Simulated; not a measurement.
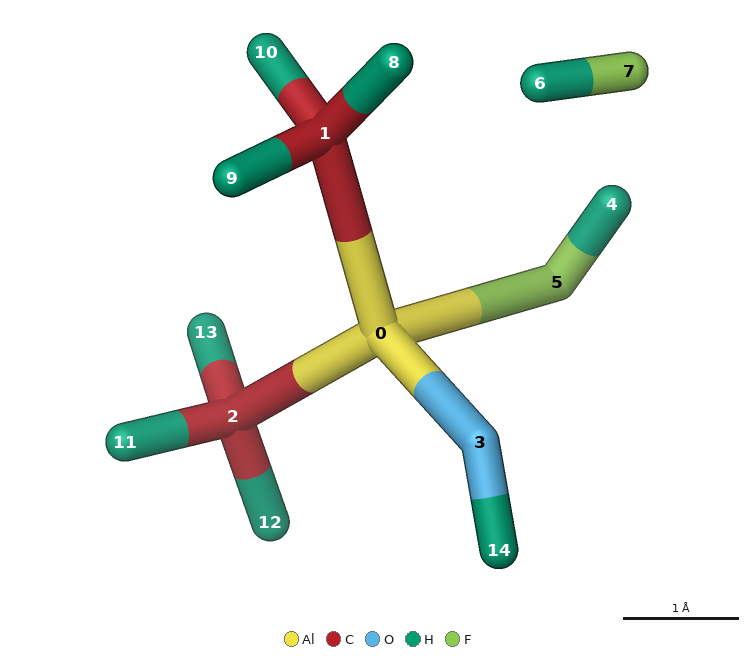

The structure as it stands in the input. Atoms are numbered from 0, in the order of the input.

The calculation was set up as follows.

```yaml
crystal:
  periodic: [false, false, false]
  atoms:
    - {symbol: Al, position_ang: [-0.256671, 0.372093, -0.264337]}
    - {symbol: C, position_ang: [1.548718, -0.324957, 0.072203]}
    - {symbol: C, position_ang: [-1.256102, -0.561419, -1.660723]}
    - {symbol: O, position_ang: [-0.300390, 2.071638, -0.024915]}
    - {symbol: H, position_ang: [-0.753942, -0.168082, 2.083565]}
    - {symbol: F, position_ang: [-1.328260, -0.217221, 1.368975]}
    - {symbol: H, position_ang: [1.083060, -0.084191, 1.940594]}
    - {symbol: F, position_ang: [0.648141, -0.127133, 2.699760]}
    - {symbol: H, position_ang: [2.274052, 0.021956, 0.847381]}
    - {symbol: H, position_ang: [2.009300, 0.074032, -0.862223]}
    - {symbol: H, position_ang: [1.662946, -1.419445, -0.002627]}
    - {symbol: H, position_ang: [-0.758279, -0.417599, -2.628726]}
    - {symbol: H, position_ang: [-2.290384, -0.226022, -1.778152]}
    - {symbol: H, position_ang: [-1.278501, -1.642107, -1.472444]}
    - {symbol: H, position_ang: [-1.003688, 2.648355, -0.318229]}
basis:
  gaussian: {orbitals: def2-TZVP}
hamiltonian: {xc: pbe0, dispersion: d4}
relax: {f_tol: 0.005, max_steps: 200}
```

Command:

```sh
dft run in.yaml --threads 4 --pin off --events-out ev --progress --plain --max-ram 46080MiB --backend cuda --devices 0, --max-vram 37GiB
```

What the program printed (its end):

```
mean field -16292.57839375 eV, -598.7412124641 hartree, gradient 1.7e-5 eV, S^2 0.000000; 1 other end points of the search recorded, 0 dependent functions left out
the calculation of the forces begins
reference -16292.57842820 eV, -598.7412137302 hartree; 30, 30 occupied and 216, 216 virtual orbitals, 1498 factors
Total energy: -16292.80248441 eV, -598.7494476438 hartree
Atom 0 at    -0.264700     0.330394    -0.304719 Å, force     0.000249    -0.001243    -0.000230 eV/Å
Atom 1 at     1.559804    -0.362104     0.109975 Å, force    -0.002589     0.000699    -0.000412 eV/Å
Atom 2 at    -1.280746    -0.513593    -1.738129 Å, force    -0.000260    -0.000095     0.001182 eV/Å
Atom 3 at    -0.313751     2.010533     0.028686 Å, force     0.000468    -0.001067     0.001434 eV/Å
Atom 4 at    -0.655836    -0.220451     2.044647 Å, force     0.000482    -0.000242     0.001063 eV/Å
Atom 5 at    -1.264344    -0.353213     1.300725 Å, force    -0.001981     0.000841    -0.002779 eV/Å
Atom 6 at     1.150357     0.068293     1.926008 Å, force    -0.000012     0.000286     0.001929 eV/Å
Atom 7 at     0.640129     0.018500     2.734495 Å, force     0.001847    -0.000050    -0.000895 eV/Å
Atom 8 at     2.262895     0.180976     0.763821 Å, force     0.001654     0.001821     0.001934 eV/Å
Atom 9 at     2.048468    -0.248926    -0.866977 Å, force     0.000096    -0.000070    -0.001947 eV/Å
Atom 10 at     1.624288    -1.427690     0.348320 Å, force     0.000576    -0.001751     0.000556 eV/Å
Atom 11 at    -0.877962    -0.248430    -2.720961 Å, force     0.000172     0.000544    -0.000926 eV/Å
Atom 12 at    -2.331721    -0.208410    -1.731440 Å, force    -0.000511     0.000466    -0.000180 eV/Å
Atom 13 at    -1.260382    -1.605549    -1.667840 Å, force     0.000159    -0.000449     0.000191 eV/Å
Atom 14 at    -1.036497     2.579571    -0.226508 Å, force    -0.000349     0.000310    -0.000920 eV/Å
Dipole moment:     0.017863    -0.147837     0.066052 e Å
```

Time and hardware: the PBE0-D4/def2-TZVP run behind this (15 atoms in its input) took 19 s of wall time on one NVIDIA H100 GPU, with 4 threads of AMD EPYC 7R13. The host and GPU were shared, and the program was a development build.
